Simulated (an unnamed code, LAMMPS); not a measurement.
# Glassy 72SiO2-23Al2O3-3MgO-3K2O (mol %) (134 atoms): support functions against a reference, part 2 of 3

Wanted: errors and times of a linear-scaling basis for glassy 72SiO2-23Al2O3-3MgO-3K2O (mol %) (134 atoms). A setting counts as converged where the r.m.s. difference of forces stays under 1 % of the r.m.s. force.

unnamed code; Kohn-Sham DFT, PBE, PAW (set soft_2), plane waves.

The cell: 28 Si, 18 Al, 1 Mg, 2 K and 85 O. The quench rate of 25 K/ps is many orders above laboratory rates. The starting topology of bonds comes from the classical model. Only the Γ point is sampled, in a cell whose shortest periodic width is 12 Å.

So far. Step 4 (Support functions low): Forces differ from the reference by 0.67 meV/Å r.m.s., 0.091 % of their size, well within a tolerance of 1 %; the energy by -4.8 meV/atom. It took 44 s and 12 cycles; the reference's time can't be set against it, since the two runs asked for unlike analyses.

## (5) Support functions medium

With localised support functions most steps grow linearly with size, though the diagonalisation grows faster unless the density matrix is cut; this run measures error and cost at this size. Besides, the program derives a nominal cutoff of 464 eV for this run, against the reference's 420.

This step: Kohn-Sham DFT, PBE, PAW (set soft_2), localised support functions (medium) (unnamed code).

input.yaml

```yaml
crystal:
  lattice:
    - [11.95383, 0.0, 0.0]
    - [0.0, 11.95383, 0.0]
    - [0.0, 0.0, 11.95383]
  atoms:
    [... the 134 atom lines of step 3 ...]
kpoints:
  mp_grid: { grid: [1, 1, 1] }
hamiltonian:
  xc: pbe
scf:
  occupations: { method: gaussian, width: 0.025 }
  eigensolver: { kind: { support_functions: { accuracy: medium } } }
  max_iter: 150
output:
  forces: true
  eigenvalues: true
```

Command:

```sh
> dft run input.yaml --threads 8 --pin off --max-ram 15872MiB --backend cpu --events-out ev --progress --plain --runs-dir out
```

Numbers of over 12 decimals in the logs are rounded to 6 here.

Log:

```text
[...]
Warning: basis.ecutwfc = 464 eV, auto-derived: no grid that the accuracy of the support functions lays serves the files at the lower one that their records recommend; a deck with other species or settings can derive another value
[...]
Crystal: 134 atoms, lattice volume = 1708.131 Å³
Basis set: ecut = 464 eV, 38641 PW (Γ), exchange–correlation on 180×180×180 points (8 copies of the dense FFT grid, shifted against one another)
Bands: 423, of which v1, the nominal top of the filled ones, is band 352 counted from 1 (351 counted from 0)
Symmetry: 1 space group operations
k-points: 1
[...]
SCF iter   1: F=—  HF=-80849.655352 eV  |F-HF|=—  |Δ(HF+E_count)|=         —  Δρ=1.21e-1  dr2=2.49e2  ethr=1.00e-1
[...]
SCF iter  12: F=—  HF=-80862.606242 eV  |F-HF|=—  |Δ(HF+E_count)|=   3.01e-3  Δρ=2.14e-5  dr2=8.55e-6  ethr=4.35e-9  κ⁻¹=2.2e-5(r=7)
SCF iter  13: F=-80862.608651 eV  HF=-80862.608651 eV  |F-HF|=3.80e-7  |Δ(HF+E_count)|=   2.41e-3  Δρ=9.60e-6  dr2=2.40e-6  ethr=1.21e-9
SCF 1 converged in 13 iterations: F = -80862.639198 eV  dr2 = 2.40e-6
[...]
SCF converged after 13 iterations
[...]
Free energy (F): -80862.639198 eV
[...]
Internal energy: -80862.639198 eV  (E = F + TS)
E sigma→0 (E₀):  -80862.639198 eV
Fermi energy:    5.750912 eV
[...]
Σ components = -80862.639198   (vs F -80862.639198, Δ=0.00e0)
--- Forces (eV/Å), atoms counted from 1 ---
  atom   1  Si     1.22869052    -0.38443098    -0.40564331
  atom   2  Si     0.46811803    -0.26311842     1.51358181
  atom   3  Si     1.49264777    -0.24591854     1.15302239
  atom   4  Si    -0.18550691    -0.49839642    -1.14542179
[...]
atom 134  O      0.08725568    -1.34128232    -0.41997419
  max |Σ_I F_I| component: 2.43e-3 eV/Å
--- Band table (eV) ---
[...]
```

It took 49 s on 8 threads of AMD EPYC 9R45, shared host; peak memory 5.4 GiB; 6.1 min of CPU time.

Keys that differ from the reference: support_functions.accuracy = "medium" and scf.max_iter = 150.

Forces differ from the reference by 0.64 meV/Å r.m.s., 0.087 % of their size, well within a tolerance of 1 %; the energy by -4.8 meV/atom. It took 49 s and 13 cycles; the reference's time can't be set against it, since the two runs asked for unlike analyses.

## (6) Support functions medium, radius 3.07 Å

The radius confines each support function; a larger one gives more freedom and more work per atom.

input.yaml, the sections that differ from step 5:

```yaml
scf:
  occupations: { method: gaussian, width: 0.025 }
  eigensolver: { kind: { support_functions: { accuracy: medium, radius: 3.07 } } }
  max_iter: 150
# crystal, kpoints, hamiltonian, output: as in step 5
```

Log:

```text
Warning: scf.eigensolver.kind.support_functions: disabling space-group detection — the functions' gradient is summed over unrotated k-points, so no spatial operation reduces the k-mesh or symmetrises the density; time reversal is kept, so that k and −k are solved as one point where they differ and the mesh holds both, and exact exchange and, on two spinor components, a DFT+U term hold to it where the run has them: [...]
Warning: basis.ecutwfc = 464 eV, auto-derived: no grid that the accuracy of the support functions lays serves the files at the lower one that their records recommend; a deck with other species or settings can derive another value
settings of this run that can trade accuracy for cost: scf.eigensolver.kind.support_functions [...]
Engine: dft, x86_64-unknown-linux-gnu
Pseudopotentials: kind: paw
Pseudopotential: Si, paw, valence charge 4, recommended cutoff 420 eV (normal), Si.paw
Pseudopotential: Al, paw, valence charge 3, recommended cutoff 420 eV (normal), Al.paw
Pseudopotential: Mg, paw, valence charge 10, recommended cutoff 420 eV (normal), Mg.paw
Pseudopotential: K, paw, valence charge 9, recommended cutoff 420 eV (normal), K.paw
Pseudopotential: O, paw, valence charge 6, recommended cutoff 420 eV (normal), O.paw
[... 5 lines on functional and potentials left out ...]
Error: SCF: the radius of support functions is under 3.44 Å, the least for these sites at the functions' level (scf.eigensolver.kind.support_functions.accuracy). Use scf.eigensolver.kind: auto, or type scf.eigensolver.kind.support_functions.radius at least as long, [...]
```

Run time: 2.9 s. Hardware: 8 threads; peak memory 0.46 GiB.

The program refuses radii under 3.44 Å for these atoms at this level.

## (7) Support functions medium, radius 3.5 Å

The radius confines each support function; a larger one gives more freedom and more work per atom. Besides, the program derives a nominal cutoff of 464 eV for this run, against the reference's 420.

input.yaml, the sections that differ from step 6:

```yaml
scf:
  occupations: { method: gaussian, width: 0.025 }
  eigensolver: { kind: { support_functions: { accuracy: medium, radius: 3.5 } } }
  max_iter: 150
# crystal, kpoints, hamiltonian, output: as in step 6
```

Log:

```text
[...]
Crystal: 134 atoms, lattice volume = 1708.131 Å³
Basis set: ecut = 464 eV, 38641 PW (Γ), exchange–correlation on 180×180×180 points (8 copies of the dense FFT grid, shifted against one another)
Bands: 423, of which v1, the nominal top of the filled ones, is band 352 counted from 1 (351 counted from 0)
Symmetry: 1 space group operations
k-points: 1
[...]
SCF iter   1: F=—  HF=-80848.428543 eV  |F-HF|=—  |Δ(HF+E_count)|=         —  Δρ=1.21e-1  dr2=2.49e2  ethr=1.00e-1
[...]
SCF iter  13: F=—  HF=-80862.598660 eV  |F-HF|=—  |Δ(HF+E_count)|=   2.87e-3  Δρ=1.12e-5  dr2=2.92e-6  ethr=2.11e-9  κ⁻¹=1.9e-5(r=7)
SCF iter  14: F=-80862.598659 eV  HF=-80862.598660 eV  |F-HF|=5.11e-8  |Δ(HF+E_count)|=   1.75e-8  Δρ=3.42e-6  dr2=3.94e-7  ethr=4.15e-10
SCF 1 converged in 14 iterations: F = -80862.639548 eV  dr2 = 3.94e-7
[...]
SCF converged after 14 iterations
[...]
Free energy (F): -80862.639548 eV
[...]
Internal energy: -80862.639548 eV  (E = F + TS)
E sigma→0 (E₀):  -80862.639548 eV
Fermi energy:    5.751098 eV
[...]
Σ components = -80862.639548   (vs F -80862.639548, Δ=0.00e0)
--- Forces (eV/Å), atoms counted from 1 ---
  atom   1  Si     1.22863748    -0.38364362    -0.40570900
  atom   2  Si     0.46806897    -0.26301642     1.51368412
  atom   3  Si     1.49287311    -0.24589045     1.15297527
  atom   4  Si    -0.18584006    -0.49895909    -1.14553623
[...]
atom 134  O      0.08737096    -1.34176395    -0.42014325
  max |Σ_I F_I| component: 1.85e-3 eV/Å
--- Band table (eV) ---
[...]
```

It took 48 s on 8 threads; peak memory 5.2 GiB; 6.1 min of CPU time.

Keys that differ from the reference: support_functions.accuracy = "medium", support_functions.radius = 3.5 and scf.max_iter = 150.

Forces differ from the reference by 0.64 meV/Å r.m.s., 0.085 % of their size, well within a tolerance of 1 %; the energy by -4.8 meV/atom. It took 48 s and 14 cycles; the reference's time can't be set against it, since the two runs asked for unlike analyses.

## (8) Support functions medium, radius 3.76 Å

The radius confines each support function; a larger one gives more freedom and more work per atom. Besides, the program derives a nominal cutoff of 464 eV for this run, against the reference's 420.

input.yaml, the sections that differ from step 7:

```yaml
scf:
  occupations: { method: gaussian, width: 0.025 }
  eigensolver: { kind: { support_functions: { accuracy: medium, radius: 3.76 } } }
  max_iter: 150
# crystal, kpoints, hamiltonian, output: as in step 7
```

Log:

```text
[...]
Crystal: 134 atoms, lattice volume = 1708.131 Å³
Basis set: ecut = 464 eV, 38641 PW (Γ), exchange–correlation on 180×180×180 points (8 copies of the dense FFT grid, shifted against one another)
Bands: 423, of which v1, the nominal top of the filled ones, is band 352 counted from 1 (351 counted from 0)
Symmetry: 1 space group operations
k-points: 1
[...]
SCF iter   1: F=—  HF=-80850.724830 eV  |F-HF|=—  |Δ(HF+E_count)|=         —  Δρ=1.21e-1  dr2=2.49e2  ethr=1.00e-1
[...]
SCF iter  12: F=—  HF=-80862.616901 eV  |F-HF|=—  |Δ(HF+E_count)|=   2.04e-3  Δρ=1.93e-5  dr2=7.54e-6  ethr=4.12e-9  κ⁻¹=2.5e-5(r=7)
SCF iter  13: F=-80862.618546 eV  HF=-80862.618547 eV  |F-HF|=3.14e-7  |Δ(HF+E_count)|=   1.65e-3  Δρ=9.04e-6  dr2=2.21e-6  ethr=1.07e-9
SCF 1 converged in 13 iterations: F = -80862.639257 eV  dr2 = 2.21e-6
[...]
SCF converged after 13 iterations
[...]
Free energy (F): -80862.639257 eV
[...]
Internal energy: -80862.639257 eV  (E = F + TS)
E sigma→0 (E₀):  -80862.639257 eV
Fermi energy:    5.750849 eV
[...]
Σ components = -80862.639257   (vs F -80862.639257, Δ=0.00e0)
--- Forces (eV/Å), atoms counted from 1 ---
  atom   1  Si     1.22849704    -0.38441404    -0.40515789
  atom   2  Si     0.46809402    -0.26293723     1.51316597
  atom   3  Si     1.49232409    -0.24594687     1.15311916
  atom   4  Si    -0.18560054    -0.49817962    -1.14564124
[...]
atom 134  O      0.08729095    -1.34128635    -0.42012535
  max |Σ_I F_I| component: 2.49e-3 eV/Å
--- Band table (eV) ---
[...]
```

Wall time 55 s (8 threads); peak memory 5.7 GiB; 6.9 min of CPU time.

Keys that differ from the reference: support_functions.accuracy = "medium", support_functions.radius = 3.76 and scf.max_iter = 150.

Forces differ from the reference by 0.62 meV/Å r.m.s., 0.084 % of their size, well within a tolerance of 1 %; the energy by -4.8 meV/atom. It took 55 s and 13 cycles; the reference's time can't be set against it, since the two runs asked for unlike analyses.

## (9) A run with a doubtful setting

The input is spoilt on purpose; the run shows how that looks.

input.yaml, the sections that differ from step 8:

```yaml
scf:
  occupations: { method: gaussian, width: 0.025 }
  eigensolver: { kind: { support_functions: { accuracy: medium, spacing: 0.6 } } }
  max_iter: 60
output:
  forces: true
# crystal, kpoints, hamiltonian: as in step 8
```

Log:

```text
[...]
Crystal: 134 atoms, lattice volume = 1708.131 Å³
Basis set: ecut = 464 eV, 38641 PW (Γ), exchange–correlation on 180×180×180 points (8 copies of the dense FFT grid, shifted against one another)
Bands: 423, of which v1, the nominal top of the filled ones, is band 352 counted from 1 (351 counted from 0)
Symmetry: 1 space group operations
k-points: 1
[...]
SCF iter   1: F=—  HF=-79623.177886 eV  |F-HF|=—  |Δ(HF+E_count)|=         —  Δρ=1.63e-1  dr2=1.59e2  ethr=1.00e-1
[...]
SCF iter  12: F=-79786.126289 eV  HF=-79786.126289 eV  |F-HF|=2.89e-7  |Δ(HF+E_count)|=   5.59e-3  Δρ=4.92e-6  dr2=9.84e-7  ethr=6.80e-10
SCF 1 converged in 12 iterations: F = -79786.207127 eV  dr2 = 9.84e-7
[...]
SCF converged after 12 iterations
[...]
Free energy (F): -79786.207127 eV
[...]
Internal energy: -79786.207127 eV  (E = F + TS)
E sigma→0 (E₀):  -79786.207127 eV
Fermi energy:    6.045547 eV
[...]
--- Forces (eV/Å), atoms counted from 1 ---
  atom   1  Si     1.40245868     0.00235981    -0.48208358
  atom   2  Si     1.18099702    -1.70386449     2.15258685
  atom   3  Si     0.93630098    -0.92439889     0.56339030
  atom   4  Si     0.02157851    -0.28961661    -0.67248169
  atom   5  Si     0.38907105    -1.01861199     1.88982405
  atom   6  Si    -2.32782294     0.64412039     0.37787720
  atom   7  Si     0.87791210    -0.65971927     1.69046805
  atom   8  Si    -0.62690508     1.49430182    -2.71068036
  atom   9  Si    -0.93278511     1.65462212    -0.50953892
  atom  10  Si    -0.08248116     0.22780309     1.82435684
  atom  11  Si     0.90661673    -0.73344799    -1.28159848
  atom  12  Si     1.28538775     2.24588315     0.44607386
  atom  13  Si    -0.03780103    -1.33735634    -0.48360869
  atom  14  Si    -1.86490050    -1.18438032    -3.13802360
[...]
atom 133  O    -15.83942179    12.95381774     4.01325464
  atom 134  O     -0.70795086     6.39988597   -14.95572855
  max |Σ_I F_I| component: 2.63e2 eV/Å
--- Band table (eV) ---
[...]
guard bands above this table: 61 of the run's 423 bands (output.publish_guard_bands: true publishes all)
[...]
```

It took 24 s on 8 threads; peak memory 2.5 GiB.

The program notes that the forces don't sum to zero within tolerance and the grid leaves an egg-box force.

The run converged on the changed input; its numbers don't describe the system as set up.

The fault in the input: a grid far too coarse (support_functions.spacing = 0.6). The fix is to leave the spacing at the level's default.

Against the plane-wave single point:

| Property | Result |
| --- | --- |
| r.m.s. difference of force components | 8509 meV/Å |
| longest difference of force vectors | 26120 meV/Å |
| force difference over r.m.s. force | 1145 % |
| energy difference | 8028 meV/atom |
| gap difference | -1.345 eV |

## (10) Other settings

Changed here: basis.ecutrho_ratio = 9, basis.ecutwfc = "25.7 Ry", hamiltonian.pseudopotentials.accuracy = "standard" and hamiltonian.pseudopotentials.kind = "nc".

This step: Kohn-Sham DFT, PBE, norm-conserving pseudopotentials, plane waves (unnamed code).

input.yaml, the sections that differ from step 9:

```yaml
hamiltonian:
  xc: pbe
  pseudopotentials: { kind: nc, accuracy: standard }
scf:
  occupations: { method: gaussian, width: 0.025 }
output:
  forces: true
  stress: true
  populations: true
  dos:
    method: { smearing: { sigma: 0.1 } }
    de: 0.1
    projected: { site_lists: { Al: [Al], K: [K], Mg: [Mg], O: [O], Si: [Si] } }
  eigenvalues: true
basis:
  ecutrho_ratio: 9
  ecutwfc: "25.7 Ry"
# crystal, kpoints: as in step 9
```

Log:

```text
Warning: basis.ecutwfc = 349.666313 eV is below the records' recommended 1142.878222 eV, and the density's cutoff is lower with it unless basis.ecutrho_ratio is high enough to keep the records' density cutoff: compare with a run at a higher cutoff
Warning: basis.ecutrho_ratio = 9 (ecutrho = 3146.996819348512 eV) is below the records' recommended 4571.512889 eV
[...]
Crystal: 134 atoms, lattice volume = 1708.131 Å³
Basis set: ecut = 349.666313 eV, 25413 PW (Γ), exchange–correlation on 240×240×240 points (8 copies of the dense FFT grid, shifted against one another)
Bands: 486, of which v1, the nominal top of the filled ones, is band 352 counted from 1 (351 counted from 0)
Symmetry: 1 space group operations
[...]
k-points: 1
[...]
SCF iter   1: F=—  HF=-44946.184109 eV  |F-HF|=—  |Δ(HF+E_count)|=         —  Δρ=1.88e-1  dr2=1.48e2  ethr=3.10e-3  ⟨swp⟩=7.0  Hψ=2391  notcnv=0  defer=118
[...]
SCF iter  11: F=-44906.243076 eV  HF=-44906.243076 eV  |F-HF|=8.55e-9  |Δ(HF+E_count)|=   1.22e-7  Δρ=1.53e-6  dr2=3.40e-8  ethr=1.42e-11  ⟨swp⟩=19.0  Hψ=3237  notcnv=0
SCF 1 converged in 11 iterations: F = -44906.243076 eV  dr2 = 3.40e-8
SCF converged after 11 iterations
Free energy (F): -44906.243076 eV
[...]
Internal energy: -44906.243076 eV  (E = F + TS)
E sigma→0 (E₀):  -44906.243076 eV
Fermi energy:    5.743894 eV
[...]
--- Forces (eV/Å), atoms counted from 1 ---
  atom   1  Si     1.31914023    -0.47937701    -0.45742120
  atom   2  Si     0.53040925    -0.12601609     1.52828594
  atom   3  Si     1.38065275    -0.20182626     1.30037131
  atom   4  Si    -0.10565582    -0.50928750    -1.32821212
  atom   5  Si     0.38389767    -0.36482280     1.44259133
  atom   6  Si    -1.35886283     1.81383079    -0.03666704
  atom   7  Si     0.75911363    -1.21508967     1.77401061
  atom   8  Si    -0.94798231     0.92775749    -1.32591481
  atom   9  Si     0.13211799     1.21294098    -1.24164955
  atom  10  Si     0.40560058    -0.33346224     0.01287498
  atom  11  Si     0.30236291    -0.56594842    -1.19783054
  atom  12  Si     0.72901389     1.14176215     0.57297805
  atom  13  Si    -1.00436887    -0.92660411    -1.31221603
  atom  14  Si    -0.82227009    -0.40076701    -1.23915724
[...]
atom 133  O     -1.06000125     1.91683083    -0.19074915
  atom 134  O      0.21094185    -2.39510630    -0.10356413
  max |Σ_I F_I| component: 1.32e-4 eV/Å
--- Stress (GPa, compression-positive) ---
       16.631161      -0.066653       0.276416
       -0.066653      16.325755      -0.103017
        0.276416      -0.103017      16.482291
  P = ⅓ Tr σ = 16.4797 GPa (164.797 kbar)
--- Band table (eV) ---
[...]
--- Löwdin populations: 134 sites ---
  site symbol       q [e]
     0     Si      2.1890
     1     Si      2.2815
     2     Si      2.2380
[...]
133      O      6.7833
  spilling = 0.015096 (of n_electrons = 704.000000)
```

It took 6.7 s on 8 threads; peak memory 2.7 GiB; 48 s of CPU time.

The program notes that the cutoff lies under the one recommended for these potentials.

Forces differ from the reference by 324 meV/Å r.m.s., 44 % of their size; the pressure by +8.4 GPa and the gap by -0.99 eV. The model changes along with numerical settings, so these numbers mix the two.

## (11) Cost against change

Differences are against the plane-wave reference (Kohn-Sham DFT, PBE, PAW (set soft_2), plane waves), whose r.m.s. force component is 0.743 eV/Å. Energies are set beside the reference only for runs with its functional, potentials and electron count. Times are for 8 threads of AMD EPYC 9R45, shared host. The reference's time includes the DOS, ELF, the stress and grids, which some other runs skip.

| run | Δ force, r.m.s. (meV/Å) | share of r.m.s. force (%) | Δ energy (meV/atom) | Δ pressure (GPa) | Δ gap (eV) | cycles | time | host memory (GiB) |
| --- | --- | --- | --- | --- | --- | --- | --- | --- |
| reference | - | - | - | - | - | 9 | 8.3 s | 2.6 |
| support functions low | 0.674 | 0.0907 | -4.82 | - | 0.0012 | 12 | 44 s | 5.3 |
| support functions medium | 0.644 | 0.0867 | -4.82 | - | 8.0e-4 | 13 | 49 s | 5.4 |
| support functions medium, radius 3.5 Å | 0.635 | 0.0854 | -4.83 | - | 5.0e-4 | 14 | 48 s | 5.2 |
| support functions medium, radius 3.76 Å | 0.621 | 0.0836 | -4.82 | - | 9.0e-4 | 13 | 55 s | 5.7 |
| basis.ecutrho_ratio = 9, basis.ecutwfc = "25.7 Ry", hamiltonian.pseudopotentials.accuracy = "standard" and hamiltonian.pseudopotentials.kind = "nc" | 324 | 43.6 | - | 8.45 | -0.988 | 11 | 6.7 s | 2.7 |

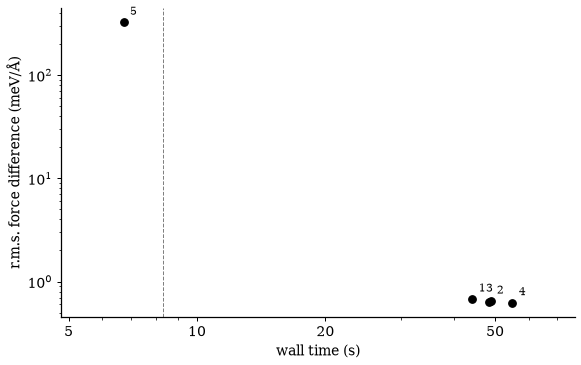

Force difference from the reference against wall time; the dashed line marks the reference's time. Points: 1 support functions low; 2 support functions medium; 3 support functions medium, radius 3.5 Å; 4 support functions medium, radius 3.76 Å; 5 basis.ecutrho_ratio = 9, basis.ecutwfc = "25.7 Ry", hamiltonian.pseudopotentials.accuracy = "standard" and hamiltonian.pseudopotentials.kind = "nc".

[end of part 2 of 3]

[Logs are printed without paths, hosts, clocks, repeated set-up lines and the standing remarks that a program may print on its own settings, such as how far it seeks lower states.]

[Hosts, paths, dates, database ids (printed as entryN), source tags and the programs' standing remarks are cut or masked in the printed files.]
